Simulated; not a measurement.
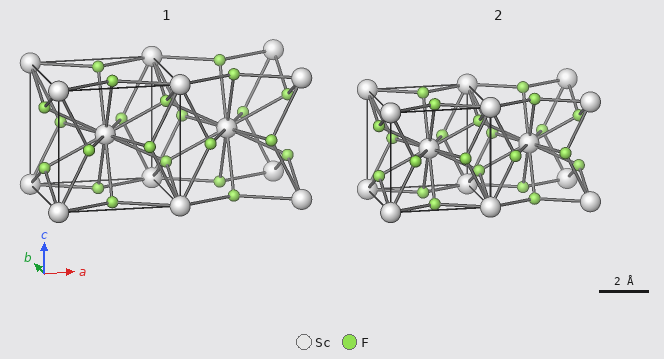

Two geometries of crystalline ScF3 (built on the A15_223 type) (coarse preliminary run), drawn at one scale. One is the start of a relaxation, the other its converged end. The picture is a ball-and-stick view of the cell of the calculation, repeated 2 × 1 × 1 with one cell outlined, seen slightly off an axis.

The calculation used an electronic-structure code, DFT r2SCAN, scalar-relativistic, plane waves, PAW. Settings: plane-wave cutoff 500 eV; k-point mesh 4 × 4 × 4; occupations gaussian; smearing width 0.1 eV; no spin polarisation; cell and atoms relaxed; force threshold 0.04 eV/Å; at most 70 steps.

### Which of the two is the end point?

Structure 2 is the relaxed one. Case: A15 type (Pm-3n, No. 223). The atoms keep their places relative to the cell (all moves are under 0.005 Å). The drawn cell changes as follows: a = b = c 5.112 → 4.201 Å (−17.8 %); the volume changes by −44.5 %. Near-neighbour distances that change, for instance: F–Sc 2.857 → 2.349 Å. The space group stays Pm-3n (No. 223). Over 5 accepted moves (6 points after the start) the energy falls by 1103 meV per atom. All forces vanish by symmetry, so only the cell relaxes. Pressure: −27.84 GPa at the start and −0.16 GPa at the end. At 1 point the geometry stayed and the basis and grid were re-selected for the new cell (energy shift of 6.2 meV per atom at most each time). The run took 60 s on 1 thread of Arm Neoverse V1, on a shared host, peak memory 0.67 GiB.
